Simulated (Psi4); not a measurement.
CH$_{4}$Si: field calculation

System: CH$_{4}$Si, SMILES C=[SiH2].
Method: CCD/cc-pVDZ, RHF, in an applied electric field (Psi4 1.11).

The geometry comes from this level: GFN2-xTB.

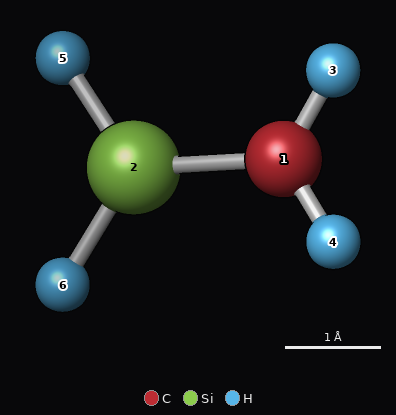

Figure 1. The input geometry (ball-and-stick view, seen at a tilt; atoms are numbered from 1 in the order of the input). Bond lengths as drawn: C–H 1.08 Å, C–Si 1.75 Å and H–Si 1.46 Å.

Input (calc.dat)
```
memory 1.6 GB

molecule mol {
  C
  Si 1 1.747533
  H 1 1.076736 2 122.40791
  H 1 1.076606 3 115.04696 2 -179.95096
  H 2 1.458346 1 124.4977 4 179.93638
  H 2 1.458225 5 110.9027 1 179.92731
  units angstrom
  symmetry c1
  no_reorient
  no_com
}

set {
  basis          cc-pVDZ
  scf_type       df
  freeze_core    true
  cc_type        df
  perturb_h      true
  perturb_with   dipole
  perturb_dipole [0.0, 0.0, 0.002]
}

E, wfn = energy("ccd", return_wfn=True)
print_variables()
```

Machine: 1 thread of Intel Xeon @ 2.90GHz (Ice Lake), 192 GiB of memory available, shared host.

Command:
```bash
psi4 calc.dat calc.out -n 1
```

Output
```
Psi4 1.11 release

    For method 'CCD', SCF Algorithm Type (re)set to DISK_DF.

   => Loading Basis Set <=

    Name: CC-PVDZ
    Role: ORBITAL
    Keyword: BASIS

         ---------------------------------------------------------
                                   SCF
                              RHF Reference
                        1 Threads,   1525 MiB Core
         ---------------------------------------------------------

  ==> Geometry <==

    Molecular point group: c1
    Full point group: C1

    Geometry (in Angstrom), charge = 0, multiplicity = 1:

       Center              X                  Y                   Z               Mass
    ------------   -----------------  -----------------  -----------------  -----------------
         C           -0.000058703713    -0.000070195592    -1.202381346146    12.000000000000
         SI          -0.000058703713    -0.000070195592     0.545151653854    27.976926534650
         H           -0.000058703713     0.908968418621    -1.779450849384     1.007825032230
         H            0.000776118744    -0.907614379513    -1.781556049097     1.007825032230
         H            0.000170267919     1.201824070720     1.371119677385     1.007825032230
         H            0.001440889934    -1.200393693954     1.373186315642     1.007825032230

  Running in c1 symmetry.

  Rotational constants: A =      3.68811  B =      0.47025  C =      0.41707 [cm^-1]
  Rotational constants: A = 110566.72694  B =  14097.75079  C =  12503.49996 [MHz]
  Nuclear repulsion =   50.787954239164563

  Charge       = 0
  Multiplicity = 1
  Electrons    = 24
  Nalpha       = 12
  Nbeta        = 12

  ==> Algorithm <==

  SCF Algorithm Type is DISK_DF.
  DIIS enabled.
  MOM disabled.
  Fractional occupation disabled.
  Guess Type is SAD.
  Energy threshold   = 1.00e-08
  Density threshold  = 1.00e-08
  Integral threshold = 1.00e-12

  ==> Primary Basis <==

  Basis Set: CC-PVDZ
    Blend: CC-PVDZ
    Number of shells: 26
    Number of basis functions: 52
    Number of Cartesian functions: 54
    Spherical Harmonics?: true
    Max angular momentum: 2

   => Loading Basis Set <=

    Name: (CC-PVDZ AUX)
    Role: JKFIT
    Keyword: DF_BASIS_SCF

  ==> Integral Setup <==

  ==> DiskDFJK: Density-Fitted J/K Matrices <==

    J tasked:                  Yes
    K tasked:                  Yes
    wK tasked:                  No
    Integrals threads:           1
    Memory [MiB]:             1144
    Algorithm:                Core
    Integral Cache:           SAVE
    Schwarz Cutoff:          1E-12
    Fitting Condition:       1E-10

   => Auxiliary Basis Set <=

  Basis Set: (CC-PVDZ AUX)
    Blend: CC-PVDZ-JKFIT
    Number of shells: 96
    Number of basis functions: 274
    Number of Cartesian functions: 311
    Spherical Harmonics?: true
    Max angular momentum: 3

  Perturbing V by 0.002000 mu(z).
  Minimum eigenvalue in the overlap matrix is 1.4203507662E-02.
  Reciprocal condition number of the overlap matrix is 3.2442950474E-03.
    Using symmetric orthogonalization.

  ==> Pre-Iterations <==

  SCF Guess: Superposition of Atomic Densities via on-the-fly atomic UHF (no occupation information).

   -------------------------
    Irrep   Nso     Nmo
   -------------------------
     A         52      52
   -------------------------
    Total      52      52
   -------------------------

  ==> Iterations <==

                           Total Energy        Delta E     RMS |[F,P]|

   @DF-RHF iter SAD:  -328.35804509590406   -3.28358e+02   0.00000e+00
   @DF-RHF iter   1:  -328.96094536818310   -6.02900e-01   7.06963e-03 ADIIS/DIIS
   @DF-RHF iter   2:  -329.01759110782132   -5.66457e-02   4.77692e-03 ADIIS/DIIS
   @DF-RHF iter   3:  -329.05378851235179   -3.61974e-02   5.77406e-04 ADIIS/DIIS
   @DF-RHF iter   4:  -329.05526659979643   -1.47809e-03   1.88517e-04 ADIIS/DIIS
   @DF-RHF iter   5:  -329.05539935909604   -1.32759e-04   7.96649e-05 DIIS
   @DF-RHF iter   6:  -329.05543959859915   -4.02395e-05   2.39893e-05 DIIS
   @DF-RHF iter   7:  -329.05544381376791   -4.21517e-06   2.19300e-06 DIIS
   @DF-RHF iter   8:  -329.05544383802436   -2.42565e-08   4.06072e-07 DIIS
   @DF-RHF iter   9:  -329.05544383873485   -7.10486e-10   5.13806e-08 DIIS
   @DF-RHF iter  10:  -329.05544383874582   -1.09708e-11   7.79200e-09 DIIS
  Energy and wave function converged.

  ==> Post-Iterations <==

    Orbital Energies [Eh]
    ---------------------

    Doubly Occupied:

       1A    -68.785996     2A    -11.228175     3A     -6.137636
       4A     -4.243767     5A     -4.242975     6A     -4.242428
       7A     -0.906290     8A     -0.689329     9A     -0.572956
      10A     -0.499158    11A     -0.494557    12A     -0.305467

    Virtual:

      13A      0.082710    14A      0.174572    15A      0.186981
      16A      0.215289    17A      0.262340    18A      0.266652
      19A      0.368538    20A      0.409943    21A      0.476076
      22A      0.519433    23A      0.529477    24A      0.609017
      25A      0.617127    26A      0.623113    27A      0.654220
      28A      0.788806    29A      0.863474    30A      0.877312
      31A      0.890044    32A      0.938874    33A      1.083216
      34A      1.144969    35A      1.227491    36A      1.235577
      37A      1.538870    38A      1.639728    39A      1.687117
      40A      1.696775    41A      1.736286    42A      1.804658
      43A      1.921882    44A      1.971694    45A      2.034420
      46A      2.120764    47A      2.146940    48A      2.158955
      49A      2.380761    50A      2.456942    51A      2.818220
      52A      2.883820

    Final Occupation by Irrep:
              A
    DOCC [    12 ]
    NA   [    12 ]
    NB   [    12 ]

  @DF-RHF Final Energy:  -329.05544383874582

   => Energetics <=

    Nuclear Repulsion Energy =             50.7879542391645629
    One-Electron Energy =                -554.9893314930236556
    Two-Electron Energy =                 175.1459334151132907
    Total Energy =                       -329.0554438387458163

Computation Completed

Properties will be evaluated at   0.000000,   0.000000,   0.000000 [a0]

Properties computed using the SCF density matrix

 Multipole Moments:

 ------------------------------------------------------------------------------------
     Multipole            Electronic (a.u.)      Nuclear  (a.u.)        Total (a.u.)
 ------------------------------------------------------------------------------------

 L = 1.  Multiply by 2.5417464519 to convert [e a0] to [Debye]
 Dipole X            :         -0.0021543            0.0021817            0.0000274
 Dipole Y            :         -0.0030373            0.0026088           -0.0004285
 Dipole Z            :          0.9722073           -0.7537472            0.2184601
 Magnitude           :                                                    0.2184605

 ------------------------------------------------------------------------------------

	total time  =          2 seconds =       0.03 minutes
  Constructing Basis Sets for DFOCC...

   => Loading Basis Set <=

    Name: (CC-PVDZ AUX)
    Role: JKFIT
    Keyword: DF_BASIS_SCF

   => Loading Basis Set <=

    Name: (CC-PVDZ AUX)
    Role: RIFIT
    Keyword: DF_BASIS_CC

  Module DFOCC Options:
  ----------------------------------------------------------------------------
  ACTIVE                        => (empty)
  BASIS_RELATIVISTIC            => (empty)
  BENCH                         => (empty)
  CC_DIIS_MAX_VECS              => (empty)
  CC_DIIS_MIN_VECS              => (empty)
  CC_LAMBDA                     => (empty)
  CC_MAXITER                    => (empty)
  CC_TYPE                       => DF              !
  CHOLESKY                      => FALSE           !
  CHOLESKY_TOLERANCE            => (empty)
  CI_TYPE                       => (empty)
  COMPUT_S2                     => (empty)
  CUBEPROP_BASIS_FUNCTIONS      => (empty)
  CUBEPROP_FILEPATH             => (empty)
  CUBEPROP_ISOCONTOUR_THRESHOLD => (empty)
  CUBEPROP_ORBITALS             => (empty)
  CUBEPROP_TASKS                => (empty)
  CUBIC_BASIS_TOLERANCE         => (empty)
  CUBIC_BLOCK_MAX_POINTS        => (empty)
  CUBIC_GRID_OVERAGE            => (empty)
  CUBIC_GRID_SPACING            => (empty)
  CUTOFF                        => (empty)
  DDX                           => (empty)
  DEBUG                         => (empty)
  DERTYPE                       => (empty)
  DF_BASIS_CC                   => (empty)
  DIE_IF_NOT_CONVERGED          => (empty)
  DKH_ORDER                     => (empty)
  DOCC                          => (empty)
  DO_DIIS                       => (empty)
  DO_LEVEL_SHIFT                => (empty)
  DO_SCS                        => FALSE           !
  DO_SOS                        => FALSE           !
  E3_SCALE                      => (empty)
  EKT_IP                        => (empty)
  EXTERNAL_POTENTIAL_SYMMETRY   => (empty)
  E_CONVERGENCE                 => 1e-06           !
  FREEZE_CORE                   => TRUE            !
  FREEZE_CORE_POLICY            => (empty)
  FROZEN_DOCC                   => (empty)
  FROZEN_UOCC                   => (empty)
  HESS_TYPE                     => (empty)
  INTEGRAL_CUTOFF               => (empty)
  INTEGRAL_PACKAGE              => (empty)
  LEVEL_SHIFT                   => (empty)
  LINEQ_SOLVER                  => (empty)
  LITERAL_CFOUR                 => (empty)
  LS_THC_BASIS_TOLERANCE        => (empty)
  LS_THC_DF                     => (empty)
  LS_THC_PRUNING_SCHEME         => (empty)
  LS_THC_RADIAL_POINTS          => (empty)
  LS_THC_SPHERICAL_POINTS       => (empty)
  LS_THC_S_EPSILON              => (empty)
  LS_THC_WEIGHTS_TOLERANCE      => (empty)
  MAT_NUM_COLUMN_PRINT          => (empty)
  MAX_MOGRAD_CONVERGENCE        => (empty)
  MAX_RADIAL_MOMENT             => (empty)
  MBIS_D_CONVERGENCE            => (empty)
  MBIS_MAXITER                  => (empty)
  MBIS_PRUNING_SCHEME           => (empty)
  MBIS_RADIAL_POINTS            => (empty)
  MBIS_SPHERICAL_POINTS         => (empty)
  MOLDEN_WITH_VIRTUAL           => (empty)
  MOLDEN_WRITE                  => (empty)
  MO_DIIS_NUM_VECS              => (empty)
  MO_MAXITER                    => (empty)
  MO_STEP_MAX                   => (empty)
  MP2_AMP_TYPE                  => (empty)
  MP2_OS_SCALE                  => (empty)
  MP2_SOS_SCALE                 => (empty)
  MP2_SOS_SCALE2                => (empty)
  MP2_SS_SCALE                  => (empty)
  MP2_TYPE                      => (empty)
  MP_TYPE                       => (empty)
  NAT_ORBS                      => FALSE           !
  NUM_FROZEN_DOCC               => (empty)
  NUM_FROZEN_UOCC               => (empty)
  NUM_GPUS                      => (empty)
  OCC_ORBS_PRINT                => (empty)
  OEPROP                        => (empty)
  OO_SCALE                      => (empty)
  OPT_METHOD                    => (empty)
  ORBITAL_OPTIMIZER_PACKAGE     => (empty)
  ORB_OPT                       => FALSE           !
  ORB_RESP_SOLVER               => (empty)
  ORTH_TYPE                     => (empty)
  PARENT_SYMMETRY               => (empty)
  PCG_BETA_TYPE                 => (empty)
  PCG_CONVERGENCE               => (empty)
  PCG_MAXITER                   => (empty)
  PCM                           => (empty)
  PE                            => (empty)
  PPL_TYPE                      => (empty)
  PRINT                         => (empty)
  PRINT_NOONS                   => (empty)
  PROPERTIES                    => (empty)
  PROPERTIES_ORIGIN             => (empty)
  PUREAM                        => (empty)
  QCHF                          => (empty)
  QC_MODULE                     => (empty)
  RAS1                          => (empty)
  RAS2                          => (empty)
  RAS3                          => (empty)
  RAS4                          => (empty)
  READ_SCF_3INDEX               => (empty)
  REGULARIZATION                => (empty)
  REG_PARAM                     => (empty)
  RELATIVISTIC                  => (empty)
  REMP_A                        => (empty)
  RESTRICTED_DOCC               => (empty)
  RESTRICTED_UOCC               => (empty)
  RMS_MOGRAD_CONVERGENCE        => (empty)
  R_CONVERGENCE                 => (empty)
  SCF_TYPE                      => DISK_DF         !
  SCREENING                     => (empty)
  SCS_TYPE                      => (empty)
  SOCC                          => (empty)
  SOS_TYPE                      => (empty)
  TRIPLES_IABC_TYPE             => (empty)
  WFN                           => (empty)
  WFN_TYPE                      => DF-CCD          !
  WRITER_FILE_LABEL             => (empty)
  ZORA_BASIS_TOLERANCE          => (empty)
  ZORA_NR_DEBUG                 => (empty)
  ZORA_PRUNING_SCHEME           => (empty)
  ZORA_RADIAL_POINTS            => (empty)
  ZORA_SPHERICAL_POINTS         => (empty)

	For this residual convergence, default PCG convergence is:     1.00e-07
	For this energy convergence, default residual convergence is:     3.16e-07

 ==============================================================================
 ==============================================================================
 ==============================================================================

                       DF-CCD

 ==============================================================================
 ==============================================================================
 ==============================================================================

	MO spaces...

	 FC   OCC   VIR   FV
	----------------------
	  6    6    40    0

	Number of basis functions in the DF-CC basis: 188

	Total memory requirement for DF+CC int:      4.45 MB
	Memory for high mem Wabef algorithm   :     10.65 MB
	I will use the HIGH_MEM Wabef algorithm!

	Computing DF-MP2 energy ...
	=======================================================================
	Nuclear Repulsion Energy (a.u.)    :    50.78795423916456
	DF-HF Energy (a.u.)                :  -329.05544383874582
	REF Energy (a.u.)                  :  -329.05544383874582
	DF-MP2 Correlation Energy (a.u.)   :    -0.24467237515313
	DF-MP2 Total Energy (a.u.)         :  -329.30011621389895
	=======================================================================

 ==============================================================================
 ================ Performing DF-CCD iterations... =============================
 ==============================================================================

  Iter       E_corr                  DE                 T2 RMS
  ----   ----------------      ----------------       ----------
   1      -0.2663527333         -0.0216803581         2.27e-04
   2      -0.2756864278         -0.0093336945         8.73e-05
   3      -0.2760682625         -0.0003818347         2.43e-05
   4      -0.2761767519         -0.0001084893         8.72e-06
   5      -0.2761907584         -0.0000140065         2.03e-06
   6      -0.2761849009          0.0000058574         5.06e-07
   7      -0.2761864861         -0.0000015852         1.28e-07
   8      -0.2761863209          0.0000001653         3.85e-08

 ==============================================================================
 ===================== DF-CCD ITERATIONS ARE CONVERGED ========================
 ==============================================================================

	=======================================================================
	================ CCD FINAL RESULTS ====================================
	=======================================================================
	Nuclear Repulsion Energy (a.u.)    :    50.78795423916456
	SCF Energy (a.u.)                  :  -329.05544383874582
	REF Energy (a.u.)                  :  -329.05544383874582
	DF-CCD Correlation Energy (a.u.)   :    -0.27618632086028
	DF-CCD Total Energy (a.u.)         :  -329.33163015960611
	=======================================================================

	total time  =          0 seconds =       0.00 minutes

  Variable Map:
  ----------------------------------------------------------------------------
  "CCD CORRELATION ENERGY"        =>      -0.276186320860
  "CCD DOUBLES ENERGY"            =>      -0.276186320860
  "CCD SINGLES ENERGY"            =>       0.000000000000
  "CCD TOTAL ENERGY"              =>    -329.331630159606
  "CURRENT CORRELATION ENERGY"    =>      -0.276186320860
  "CURRENT ENERGY"                =>    -329.331630159606
  "CURRENT REFERENCE ENERGY"      =>    -329.055443838746
  "DD SOLVATION ENERGY"           =>       0.000000000000
  "HF KINETIC ENERGY"             =>     328.954610980913
  "HF POTENTIAL ENERGY"           =>    -658.010054819659
  "HF TOTAL ENERGY"               =>    -329.055443838746
  "HF VIRIAL RATIO"               =>       2.000306525139
  "MP2 CORRELATION ENERGY"        =>      -0.244672375153
  "MP2 DOUBLES ENERGY"            =>      -0.244672375153
  "MP2 SINGLES ENERGY"            =>       0.000000000000
  "MP2 TOTAL ENERGY"              =>    -329.300116213899
  "NUCLEAR REPULSION ENERGY"      =>      50.787954239165
  "ONE-ELECTRON ENERGY"           =>    -554.989331493024
  "PCM POLARIZATION ENERGY"       =>       0.000000000000
  "PE ENERGY"                     =>       0.000000000000
  "SCF ITERATION ENERGY"          =>    -329.055443838746
  "SCF ITERATIONS"                =>      10.000000000000
  "SCF TOTAL ENERGY"              =>    -329.055443838746
  "SCS(N)-MP2 CORRELATION ENERGY" =>     329.055443838746
  "SCS(N)-MP2 TOTAL ENERGY"       =>       0.000000000000
  "SCS-MP2 CORRELATION ENERGY"    =>     329.055443838746
  "SCS-MP2 TOTAL ENERGY"          =>       0.000000000000
  "SOS-MP2 CORRELATION ENERGY"    =>     329.055443838746
  "SOS-MP2 TOTAL ENERGY"          =>       0.000000000000
  "TWO-ELECTRON ENERGY"           =>     175.145933415113

  Array Variable Map:
  ----------------------------------------------------------------------------
  "CURRENT DIPOLE"                =>       0.000027405366 ... 0.218460074143 1 by 3
  "SCF DIPOLE"                    =>       0.000027405366 ... 0.218460074143 1 by 3
  "SCF TOTAL ENERGIES"            =>    -328.358045095904 ... -329.055443838746 1 by 11

    Psi4 run time: 0:00:01.65
```

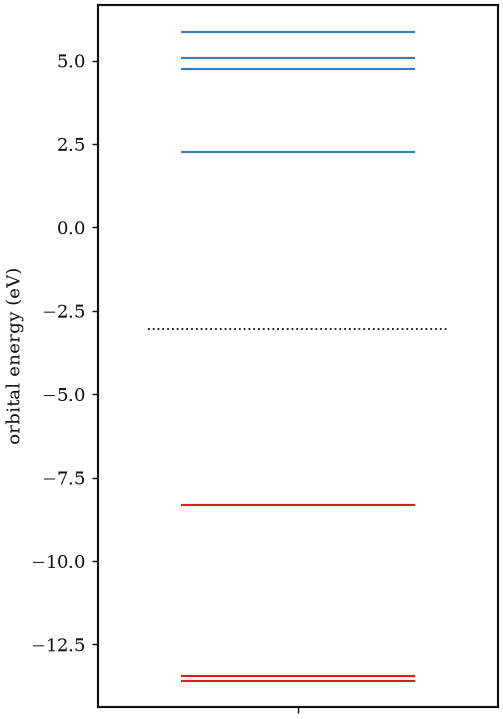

Figure 2. Orbital energies near the frontier (SCF reference); the dotted line parts filled from empty levels, and levels within 0.02 eV of each other stand side by side. Highest filled −8.31 eV, lowest empty 2.25 eV, 10.56 eV apart.

Summary

```json
{"quantity": "outcome", "value": "converged"}
{"quantity": "total energy", "value": "−329.331630 hartree"}
{"quantity": "SCF energy", "value": "−329.055444 hartree"}
{"quantity": "MP2 energy", "value": "−329.300116 hartree"}
{"quantity": "correlation energy", "value": "−0.276186 hartree"}
{"quantity": "basis functions", "value": "52"}
{"quantity": "HOMO of the SCF reference", "value": "−8.31 eV"}
{"quantity": "LUMO of the SCF reference", "value": "2.25 eV"}
{"quantity": "wall time", "value": "2.9 s"}
{"quantity": "peak memory", "value": "0.26 GiB"}
```
